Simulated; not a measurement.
# I on Au(111): change of the work function

Wanted: Δφ(θ) for I/Au(111), starting from the fcc site.

Main program and level: unnamed code; plane-wave DFT, PBE, built-in PAW, in the first sound run; inputs show where later runs differ.

**1. The starting structure**

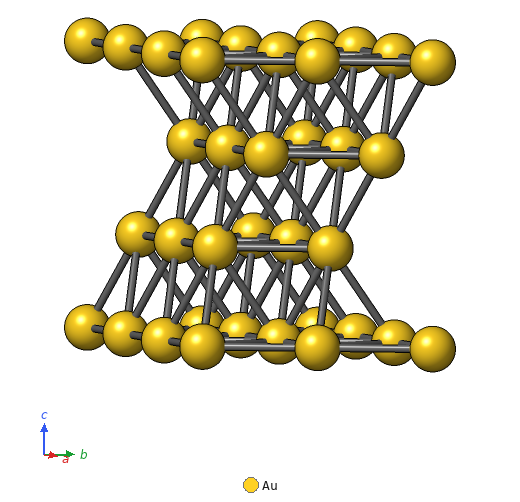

Start, viewed from the side, with the c axis up; gold yellow. 3×2×1 cells are drawn. Some periodic images of atoms are drawn too.

The cell holds 4 atoms: 4 Au. Cell: a = 2.885 Å, b = 2.885 Å, c = 25.067 Å, α = 90.0°, β = 90.0°, γ = 60.0°. Vacuum lies along c.

**2. The clean slab**

The bare slab comes first, as the zero from which every change is counted. The two lowest layers are held at bulk places and the upper ones relax. The dipole correction removes the false field that a one-sided slab makes across the periodic vacuum, so each face gets a flat vacuum level of its own.

Contents of input.yaml:

```yaml
crystal:
  lattice:
    - [2.8849956672, 0.0, 0.0]
    - [1.4424978336, 2.4984795376, 0.0]
    - [0.0, 0.0, 25.0667672949]
  atoms:
    - { symbol: Au, position: [0.0, 0.0, 0.3590411118] }
    - { symbol: Au, position: [0.3333333333, 0.3333333333, 0.4530137039] }
    - { symbol: Au, position: [0.6666666667, 0.6666666667, 0.5469862961] }
    - { symbol: Au, position: [0.0, 0.0, 0.6409588882] }
kpoints:
  mp_grid: { grid: [12, 12, 1] }
hamiltonian:
  xc: pbe
scf:
  occupations: { method: fermi_dirac, width: 0.1 }
  convergence: { dr2_threshold: 1.0e-08 }
efield:
  axis: 3
  dipole_correction: true
  ramp_position: 0.97
  ramp_width: 0.06
relax:
  f_tol: 0.02
  max_steps: 60
  constraints: [{ sites: [0, 1] }]
output:
  write_potential: true
  write_density: true
  volumetric_format: npy
```

Started as:

```console
dft run input.yaml --threads 4 --pin off --max-ram 12288MiB --backend cpu --events-out ev --progress --plain --runs-dir out
```

Numbers of over 12 decimals in the logs are rounded to 6 here.

The program printed:

```text
Engine: dft, aarch64-unknown-linux-gnu
Pseudopotentials: kind: paw
Pseudopotential: Au, paw, valence charge 19, recommended cutoff 420 eV (normal), Au.paw
Functional definition: PBE
  parameter kappa = 0.804
  parameter beta = 0.066725
  exchange = pbe_x(kappa = kappa, mu = beta*pi^2/3)
  correlation = pbe_c(beta = beta)
Crystal: 4 atoms, lattice volume = 180.684 Å³
Basis set: ecut = 420 eV, 3551 PW (Γ), exchange–correlation on 40×40×360 points (8 copies of the dense FFT grid, shifted against one another)
Bands: 46, of which v1, the nominal top of the filled ones, is band 38 counted from 1 (37 counted from 0)
Symmetry: 6 space group operations
k-points: 19 of 144 (time reversal used)
Non-local potential: Au, projectors of the file, l = 0: 3, l = 1: 2, l = 2: 2, l = 3: 1
PAW form: soft (Blöchl's): semilocal exchange-correlation on the pseudo side does not see the compensation charge
PAW one-centre angular grid: Au, 590 points (default); XC on 64 Gauss nodes
Initial density: superposition of atomic densities (neutral atoms: chi_scale 0, normalization atom), corrected by the library's trained network
Initial wavefunctions: pseudopotential atomic-orbital guess
Functional: x = pbe(κ = 0.804, μ = 0.219515), c = pbe(β = 0.066725)
SCF iter   1: F=—  HF=-52596.643584 eV  |F-HF|=—  |Δ(HF+E_count)|=         —  Δρ=2.65e-3  dr2=1.90e-1  ethr=1.77e-3  p=0.000 e·Å  D=2.37e-14 V/Å  ΔV_dip=-0.00 eV  dr2_dipole=3.35e-8  V_vac-E_F(+/−)=4.66/4.66 eV  ⟨swp⟩=8.5  Hψ=3805  notcnv=0  defer=13
efield: sawtooth ramp at fractional position 0.9700 (set: `efield.ramp_position`, or a place that a band, a saddle search or an elastic batch's reference lends), width 0.0600; the density the first Hamiltonian is built on has a dipole p = 0.000 e·Å; the dipole correction subtracts the counter field D = 2.37e-14 V/Å, which shifts the + side's vacuum level by -0.00 eV against the − side's; the planar-averaged density in the ramp window peaks in size at 8.1e-6 e/Å³
preconditioner: auto → LDOS  [metal: Δε(μ)=0.172 eV  Ē_g=9.110 eV  σ=0.100 eV  W_gap=0.38  n_scr=18 (ndim 8)  ℏωp=18.3 eV  f_vac=0.579  D(μ)=1.84/eV (n_scr^D=10)  β→1.0]
SCF iter   2: F=—  HF=-52596.644385 eV  |F-HF|=—  |Δ(HF+E_count)|=   8.01e-4  Δρ=2.54e-3  dr2=2.99e-2  ethr=2.50e-4  p=-0.000 e·Å  D=-4.26e-5 V/Å  ΔV_dip=0.00 eV  dr2_dipole=1.06e-8  V_vac-E_F(+/−)=5.15/5.15 eV  ⟨swp⟩=2.2  Hψ=1469  notcnv=0  defer=30
SCF iter   3: F=—  HF=-52596.638968 eV  |F-HF|=—  |Δ(HF+E_count)|=   5.42e-3  Δρ=5.04e-4  dr2=1.80e-3  ethr=3.94e-5  p=-0.000 e·Å  D=-1.46e-5 V/Å  ΔV_dip=0.00 eV  dr2_dipole=1.40e-8  V_vac-E_F(+/−)=5.06/5.05 eV  ⟨swp⟩=2.0  Hψ=1309  notcnv=0  defer=30
SCF iter   4: F=—  HF=-52596.638909 eV  |F-HF|=—  |Δ(HF+E_count)|=   5.84e-5  Δρ=2.39e-4  dr2=4.64e-4  ethr=2.37e-6  p=-0.000 e·Å  D=-5.95e-6 V/Å  ΔV_dip=0.00 eV  dr2_dipole=7.80e-11  V_vac-E_F(+/−)=5.08/5.08 eV  ⟨swp⟩=2.3  Hψ=1444  notcnv=0  defer=30
SCF iter   5: F=—  HF=-52596.638839 eV  |F-HF|=—  |Δ(HF+E_count)|=   7.03e-5  Δρ=6.27e-5  dr2=1.28e-5  ethr=6.10e-7  p=-0.000 e·Å  D=-2.82e-6 V/Å  ΔV_dip=0.00 eV  dr2_dipole=2.92e-11  V_vac-E_F(+/−)=5.09/5.09 eV  ⟨swp⟩=2.1  Hψ=1264  notcnv=0  defer=30
SCF iter   6: F=—  HF=-52596.638844 eV  |F-HF|=—  |Δ(HF+E_count)|=   5.10e-6  Δρ=1.93e-5  dr2=5.64e-7  ethr=1.69e-8  p=-0.000 e·Å  D=-1.44e-6 V/Å  ΔV_dip=0.00 eV  dr2_dipole=5.84e-11  V_vac-E_F(+/−)=5.09/5.09 eV  ⟨swp⟩=3.1  Hψ=1625  notcnv=0  defer=30
SCF iter   7: F=—  HF=-52596.638889 eV  |F-HF|=—  |Δ(HF+E_count)|=   4.47e-5  Δρ=6.30e-6  dr2=5.34e-8  ethr=7.43e-10  p=-0.000 e·Å  D=-6.30e-7 V/Å  ΔV_dip=0.00 eV  dr2_dipole=1.48e-11  V_vac-E_F(+/−)=5.09/5.09 eV  ⟨swp⟩=2.1  Hψ=1289  notcnv=0  defer=30
SCF iter   8: F=-52596.638889 eV  HF=-52596.638889 eV  |F-HF|=8.84e-9  |Δ(HF+E_count)|=   2.57e-7  Δρ=1.33e-6  dr2=2.77e-9  ethr=1.32e-11  p=-0.000 e·Å  D=-8.92e-8 V/Å  ΔV_dip=0.00 eV  dr2_dipole=6.00e-13  V_vac-E_F(+/−)=5.09/5.09 eV  ⟨swp⟩=10.5  Hψ=6252  notcnv=0
SCF 1 converged in 8 iterations: F = -52596.638889 eV  dr2 = 2.77e-9
  greatest PAW one-centre occupation: 1.000 electrons in one spin orbital (limit 2), on the Au atom at site 0 (counted from 0), in its partial waves of l = 0
relax step   1: F+E_penalty+E_count = -52596.63888925 eV  Δ(F+E_penalty+E_count) = +0.000e0 eV  max|allowed force component| = 4.529e-1 eV/Å  Δτ_max = 0.0000 Å  (8 SCF iters, accepted)
Initial density: handed on by an earlier stage of this run
Initial wavefunctions: those handed on with the density
iter 1 solved again at ethr=6.60e-5 eV; its pass at ethr=3.10e-3 eV (dr2=5.02e-2 eV) is discarded
SCF iter   1: F=—  HF=-52596.690389 eV  |F-HF|=—  |Δ(HF+E_count)|=         —  Δρ=5.26e-3  dr2=5.37e-2  ethr=6.60e-5  p=0.000 e·Å  D=2.11e-6 V/Å  ΔV_dip=-0.00 eV  dr2_dipole=6.16e-4  V_vac-E_F(+/−)=5.11/5.11 eV  ⟨swp⟩=2.0  Hψ=3735  notcnv=0  defer=19
efield: sawtooth ramp at fractional position 0.9700 (set: `efield.ramp_position`, or a place that a band, a saddle search or an elastic batch's reference lends), width 0.0600; the density the first Hamiltonian is built on has a dipole p = 0.000 e·Å; the dipole correction subtracts the counter field D = 2.11e-6 V/Å, which shifts the + side's vacuum level by -0.00 eV against the − side's; the planar-averaged density in the ramp window peaks in size at 1.2e-5 e/Å³
preconditioner: auto → LDOS  [metal: Δε(μ)=0.042 eV  Ē_g=9.104 eV  σ=0.100 eV  W_gap=0.10  n_scr=18 (ndim 8)  ℏωp=18.3 eV  f_vac=0.572  D(μ)=2.06/eV (n_scr^D=10)  β→1.0]
SCF iter   2: F=—  HF=-52596.694778 eV  |F-HF|=—  |Δ(HF+E_count)|=   4.39e-3  Δρ=3.93e-3  dr2=9.20e-2  ethr=6.60e-5  p=0.004 e·Å  D=3.99e-3 V/Å  ΔV_dip=-0.10 eV  dr2_dipole=1.25e-2  V_vac-E_F(+/−)=4.99/5.09 eV  ⟨swp⟩=2.4  Hψ=1486  notcnv=0  defer=19
SCF iter   3: F=—  HF=-52596.676926 eV  |F-HF|=—  |Δ(HF+E_count)|=   1.79e-2  Δρ=6.43e-4  dr2=3.08e-3  ethr=6.60e-5  p=-0.002 e·Å  D=-1.74e-3 V/Å  ΔV_dip=0.04 eV  dr2_dipole=9.43e-4  V_vac-E_F(+/−)=5.14/5.10 eV  ⟨swp⟩=2.1  Hψ=1442  notcnv=0  defer=19
SCF iter   4: F=—  HF=-52596.676902 eV  |F-HF|=—  |Δ(HF+E_count)|=   2.43e-5  Δρ=3.74e-4  dr2=7.20e-4  ethr=4.05e-6  p=-0.002 e·Å  D=-2.42e-3 V/Å  ΔV_dip=0.06 eV  dr2_dipole=5.96e-5  V_vac-E_F(+/−)=5.15/5.09 eV  ⟨swp⟩=2.1  Hψ=1311  notcnv=0  defer=22
SCF iter   5: F=—  HF=-52596.676753 eV  |F-HF|=—  |Δ(HF+E_count)|=   1.49e-4  Δρ=7.00e-5  dr2=3.56e-5  ethr=9.47e-7  p=-0.003 e·Å  D=-3.00e-3 V/Å  ΔV_dip=0.08 eV  dr2_dipole=5.36e-6  V_vac-E_F(+/−)=5.17/5.09 eV  ⟨swp⟩=2.1  Hψ=1300  notcnv=0  defer=22
[...]
efield: sawtooth ramp at fractional position 0.9700 (set: `efield.ramp_position`, or a place that a band, a saddle search or an elastic batch's reference lends), width 0.0600; the density the first Hamiltonian is built on has a dipole p = -0.003 e·Å; the dipole correction subtracts the counter field D = -2.99e-3 V/Å, which shifts the + side's vacuum level by +0.08 eV against the − side's; the planar-averaged density in the ramp window peaks in size at 1.1e-5 e/Å³
preconditioner: auto → LDOS  [metal: Δε(μ)=0.030 eV  Ē_g=9.090 eV  σ=0.100 eV  W_gap=0.07  n_scr=18 (ndim 8)  ℏωp=18.3 eV  f_vac=0.571  D(μ)=2.08/eV (n_scr^D=10)  β→1.0]
SCF iter   2: F=—  HF=-52596.680183 eV  |F-HF|=—  |Δ(HF+E_count)|=   3.19e-5  Δρ=1.03e-3  dr2=4.91e-3  ethr=7.51e-6  p=-0.001 e·Å  D=-1.07e-3 V/Å  ΔV_dip=0.03 eV  dr2_dipole=1.07e-3  V_vac-E_F(+/−)=5.12/5.09 eV  ⟨swp⟩=2.3  Hψ=1669  notcnv=0  defer=32
SCF iter   3: F=—  HF=-52596.679185 eV  |F-HF|=—  |Δ(HF+E_count)|=   9.98e-4  Δρ=1.75e-4  dr2=8.20e-5  ethr=6.46e-6  p=-0.003 e·Å  D=-2.60e-3 V/Å  ΔV_dip=0.07 eV  dr2_dipole=9.63e-6  V_vac-E_F(+/−)=5.16/5.09 eV  ⟨swp⟩=2.0  Hψ=1319  notcnv=0  defer=32
SCF iter   4: F=—  HF=-52596.679167 eV  |F-HF|=—  |Δ(HF+E_count)|=   1.78e-5  Δρ=6.40e-5  dr2=1.93e-5  ethr=1.08e-7  p=-0.003 e·Å  D=-2.59e-3 V/Å  ΔV_dip=0.06 eV  dr2_dipole=7.14e-6  V_vac-E_F(+/−)=5.15/5.09 eV  ⟨swp⟩=3.1  Hψ=1610  notcnv=0  defer=32
SCF iter   5: F=—  HF=-52596.679194 eV  |F-HF|=—  |Δ(HF+E_count)|=   2.68e-5  Δρ=3.22e-5  dr2=5.78e-6  ethr=2.54e-8  p=-0.003 e·Å  D=-2.71e-3 V/Å  ΔV_dip=0.07 eV  dr2_dipole=1.92e-6  V_vac-E_F(+/−)=5.16/5.09 eV  ⟨swp⟩=2.3  Hψ=1097  notcnv=0  defer=32
SCF iter   6: F=—  HF=-52596.679242 eV  |F-HF|=—  |Δ(HF+E_count)|=   4.82e-5  Δρ=7.79e-6  dr2=3.31e-7  ethr=7.61e-9  p=-0.003 e·Å  D=-2.76e-3 V/Å  ΔV_dip=0.07 eV  dr2_dipole=1.31e-7  V_vac-E_F(+/−)=5.16/5.09 eV  ⟨swp⟩=2.6  Hψ=1366  notcnv=0  defer=32
SCF iter   7: F=-52596.679242 eV  HF=-52596.679242 eV  |F-HF|=2.74e-8  |Δ(HF+E_count)|=   1.23e-9  Δρ=2.02e-6  dr2=8.87e-9  ethr=1.32e-11  p=-0.003 e·Å  D=-2.78e-3 V/Å  ΔV_dip=0.07 eV  dr2_dipole=7.36e-10  V_vac-E_F(+/−)=5.16/5.09 eV  ⟨swp⟩=8.9  Hψ=6680  notcnv=0
SCF 3 converged in 7 iterations: F = -52596.679242 eV  dr2 = 8.87e-9
relax step   3: F+E_penalty+E_count = -52596.67924179 eV  Δ(F+E_penalty+E_count) = -2.442e-3 eV  max|allowed force component| = 3.338e-2 eV/Å  Δτ_max = 0.0445 Å  (7 SCF iters, accepted)
SCF iter   1: F=—  HF=-52596.679325 eV  |F-HF|=—  |Δ(HF+E_count)|=         —  Δρ=2.15e-4  dr2=1.30e-4  ethr=1.62e-6  p=-0.003 e·Å  D=-2.78e-3 V/Å  ΔV_dip=0.07 eV  dr2_dipole=2.24e-5  V_vac-E_F(+/−)=5.16/5.09 eV  ⟨swp⟩=3.0  Hψ=1833  notcnv=0  defer=33
efield: sawtooth ramp at fractional position 0.9700 (set: `efield.ramp_position`, or a place that a band, a saddle search or an elastic batch's reference lends), width 0.0600; the density the first Hamiltonian is built on has a dipole p = -0.003 e·Å; the dipole correction subtracts the counter field D = -2.78e-3 V/Å, which shifts the + side's vacuum level by +0.07 eV against the − side's; the planar-averaged density in the ramp window peaks in size at 1.2e-5 e/Å³
preconditioner: auto → LDOS  [metal: Δε(μ)=0.025 eV  Ē_g=9.092 eV  σ=0.100 eV  W_gap=0.06  n_scr=18 (ndim 8)  ℏωp=18.3 eV  f_vac=0.571  D(μ)=2.08/eV (n_scr^D=10)  β→1.0]
SCF iter   2: F=—  HF=-52596.679299 eV  |F-HF|=—  |Δ(HF+E_count)|=   2.61e-5  Δρ=1.39e-4  dr2=8.08e-5  ethr=1.71e-7  p=-0.003 e·Å  D=-3.01e-3 V/Å  ΔV_dip=0.08 eV  dr2_dipole=1.09e-5  V_vac-E_F(+/−)=5.17/5.09 eV  ⟨swp⟩=2.6  Hψ=1757  notcnv=0  defer=33
SCF iter   3: F=—  HF=-52596.679293 eV  |F-HF|=—  |Δ(HF+E_count)|=   5.89e-6  Δρ=2.59e-5  dr2=1.41e-6  ethr=1.06e-7  p=-0.003 e·Å  D=-2.83e-3 V/Å  ΔV_dip=0.07 eV  dr2_dipole=1.27e-7  V_vac-E_F(+/−)=5.16/5.09 eV  ⟨swp⟩=2.0  Hψ=1266  notcnv=0  defer=33
SCF iter   4: F=—  HF=-52596.679345 eV  |F-HF|=—  |Δ(HF+E_count)|=   5.24e-5  Δρ=7.47e-6  dr2=1.30e-7  ethr=1.86e-9  p=-0.003 e·Å  D=-2.85e-3 V/Å  ΔV_dip=0.07 eV  dr2_dipole=3.26e-9  V_vac-E_F(+/−)=5.16/5.09 eV  ⟨swp⟩=2.8  Hψ=1607  notcnv=0  defer=33
SCF iter   5: F=-52596.679345 eV  HF=-52596.679345 eV  |F-HF|=1.63e-8  |Δ(HF+E_count)|=   1.80e-9  Δρ=1.58e-6  dr2=5.83e-9  ethr=1.32e-11  p=-0.003 e·Å  D=-2.84e-3 V/Å  ΔV_dip=0.07 eV  dr2_dipole=1.44e-10  V_vac-E_F(+/−)=5.16/5.09 eV  ⟨swp⟩=8.5  Hψ=6508  notcnv=0
SCF 4 converged in 5 iterations: F = -52596.679345 eV  dr2 = 5.83e-9
relax step   4: F+E_penalty+E_count = -52596.67934504 eV  Δ(F+E_penalty+E_count) = -1.032e-4 eV  max|allowed force component| = 3.321e-4 eV/Å  Δτ_max = 0.0072 Å  (5 SCF iters, accepted)
NSCF: frozen V_eff on 19 k-points
the band table was solved once a step of the walk had ended and its energy, with any forces and stress, was formed, with the checks that follow a solve (4848 applications of the Hamiltonian). They found nothing against the state; the energy, forces and stress were not computed again (output.eigenvalues in the input reference)
WARN: The input density's exchange-correlation potential varies sharply where the density is thin. Do not read a vacuum level from v_tot or v_xc, or from such a field of the output density. On a cell that repeats whose density bears no net charge and no dipole along the vacuum's axis use v_es (v_loc + v_h of the components); under efield.dipole_correction with no amplitude use v_es + v_field, which holds any external [...]
SCF converged after 5 iterations
Free energy (F): -52596.679345 eV
Harris-Foulkes:  -52596.679345 eV  (|F-HF|=1.63e-8)
Internal energy: -52596.616976 eV  (E = F + TS)
E sigma→0 (E₀):  -52596.648161 eV
Entropy (-TS):   -0.062369 eV (-15.592 meV/atom)
Fermi energy:    4.576791 eV
Dipole field:    D = -0.002861 V/Å  (p = -0.002856 e·Å, saw-weighted, corrected)
Work function:   Φ+ = 5.1611 eV   Φ− = 5.0894 eV
Levels:          The Fermi level and band energies are counted from a zero that moves with the ramp; work functions are not
--- Per-component energies (eV) ---
  E_band       = -2028.269013
  E_kinetic    = 2417.174752
  E_local      = -123812.545826  (includes V_loc(G=0)·N_el)
  E_nonlocal   = 297.482365
  E_hartree    = 60807.441548
  E_xc         = -909.996381
  E_vxc        = -1098.008811  (∫ρ·V_xc dr)
  E_paw        = -38827.364877  (= ΣΔE_a)
  E_vpaw       = -1447.265217  (= ΣTr[D̂ρ^β])
  E_aug_tail   = 0.005791  (compensation charges beyond the density's cutoff)
  E_efield     = 0.000004  (sawtooth field / dipole correction)
  E_vefield    = 0.016680  (∫n·V_field dr)
  E_ewald      = 47431.185648
  E_smearing   = -0.062369  (= −TS)
  E_closure    = 0.000000  (closes the sum)
  Σ components = -52596.679345   (vs F -52596.679345, Δ=0.00e0)
--- Forces (eV/Å), atoms counted from 1 ---
  atom   1  Au    -0.00000000     0.00000000    -0.46100368
  atom   2  Au     0.00000000    -0.00000000     0.46099689
  atom   3  Au     0.00000000    -0.00000000    -0.00028474
  atom   4  Au     0.00000000    -0.00000000     0.00033215
  max |Σ_I F_I| component: 4.06e-5 eV/Å
--- Band table (eV; the first three rows and the last of 19) ---
  k-point 0: bands = [... 34 lower, 1.7691, 2.2535, 2.2535, 2.5120, 2.5120, 3.2454, 4.5875, 8.8871, ... 4 higher]
  k-point 1: bands = [... 34 lower, 1.7913, 1.9875, 2.2470, 2.3346, 2.5176, 3.6533, 5.1813, 8.9999, ... 4 higher]
  k-point 2: bands = [... 34 lower, 1.7371, 1.7451, 2.2250, 2.5297, 2.6213, 4.3338, 6.3960, 9.3547, ... 4 higher]
  k-point 18: bands = [... 34 lower, 2.3516, 2.3787, 7.4935, 7.5162, 7.5524, 8.1112, 9.4211, 9.4522, ... 4 higher]
--- Relaxed structure (4 steps of the walk, 4 accepted, 0 SCFs on fresh bases) ---
  F+E_penalty+E_count = -52596.67934504 eV   max|allowed force component| = 3.321e-4 eV/Å
  atoms:
    - { symbol: Au, position: [0.0, 0.0, 0.359041] }
    - { symbol: Au, position: [0.333333, 0.333333, 0.453014] }
    - { symbol: Au, position: [0.666667, 0.666667, 0.550234] }
    - { symbol: Au, position: [1.4451660324752276e-17, 0, 0.649948] }
```

Run time: 14 s. Hardware: 4 threads of Arm Neoverse V1, shared host; peak memory 0.51 GiB; 54 s of CPU time.

The steps of the relaxation:

```tsv
step	energy less that of the first step (eV)	largest force component (eV/Å)
1	0.0000	0.4529
2	-0.0379	0.1601
3	-0.0404	0.0334
4	-0.0405	0.0003
```

The run keeps the 6 symmetry operations that it works with, so distortions that break them were not tested.

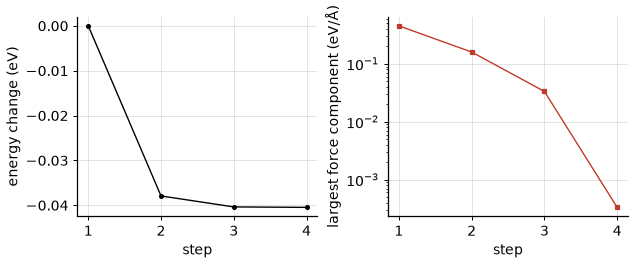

Energy and largest force along the relaxation.

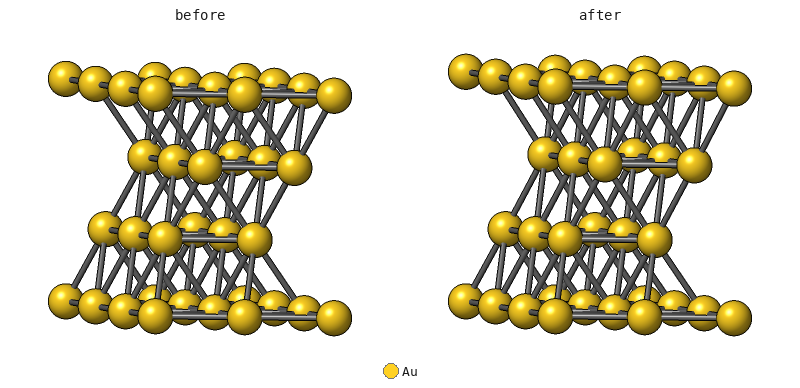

Before and after, at one scale.

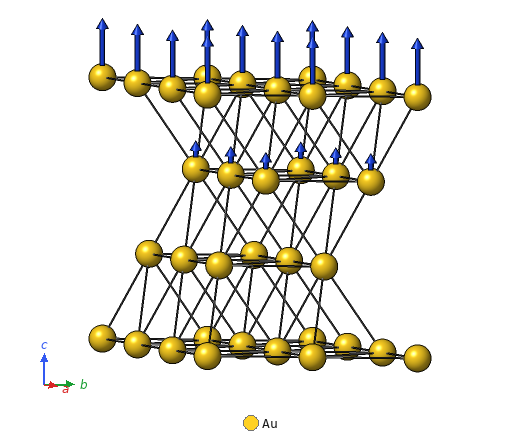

Displacements in the relaxation, exaggerated; the longest in the cell stands for 0.23 Å. 3×2×1 cells are drawn. Some periodic images of atoms are drawn too.

The atoms that moved most (Å):

```tsv
atom	dx	dy	dz	length
Au4	0.000	0.000	0.225	0.225
Au3	0.000	0.000	0.081	0.081
```

The relaxed structure:

```xyz
4
Lattice="2.8850 0.0000 0.0000 1.4425 2.4985 0.0000 0.0000 0.0000 25.0668" Properties=species:S:1:pos:R:3
Au    0.0000    0.0000    9.0000
Au    1.4425    0.8328   11.3556
Au    2.8850    1.6657   13.7926
Au    0.0000    0.0000   16.2921
```

Numbers from this step:

```yaml
energy_at_zero_smearing: -52596.6482 eV
work_function_upper_face: 5.161 eV
work_function_lower_face: 5.089 eV
dipole_along_the_normal: -0.002856 e·Å
step_between_the_vacuum_levels: 0.07171 eV
```

Running mean over 2.356 Å of the planar mean; the ramp of the sawtooth is left out. Electron's electrostatic potential energy less the Fermi level against z:

```tsv
z (Å)	electron's electrostatic potential energy less the Fermi level (eV)
4	5.09
5	5.09
6	5.03
7	4.02
8	-3.47
9	-8.30
10	-8.66
11	-8.73
12	-8.28
13	-8.13
14	-8.47
15	-7.31
16	-8.13
17	-5.77
18	2.69
19	5.02
20	5.15
21	5.16
22	5.16
```

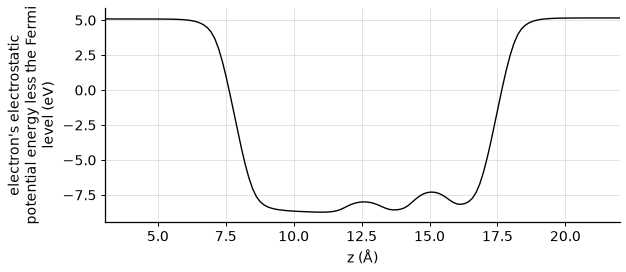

Electron's electrostatic potential energy less the Fermi level, plotted against z.

The relaxation took 4 steps and lowered the energy by 0.040 eV; the largest force on the free atoms ends at 3.3e-4 eV/Å.

The work function of the upper face is 5.16 eV.

(Part 1 of 5 ends here.)

[Logs are printed without paths, hosts, clocks, repeated set-up lines and the standing remarks that a program may print on its own settings, such as how far it seeks lower states.]

[Hosts, paths, dates, database ids (printed as entryN), source tags and the programs' standing remarks are cut or masked in the printed files.]

[Maps of the electrostatic potential energy from the program leave out the sawtooth potential of an applied field or a dipole correction, so their vacuum need not be flat; planar profiles and work functions include it.]
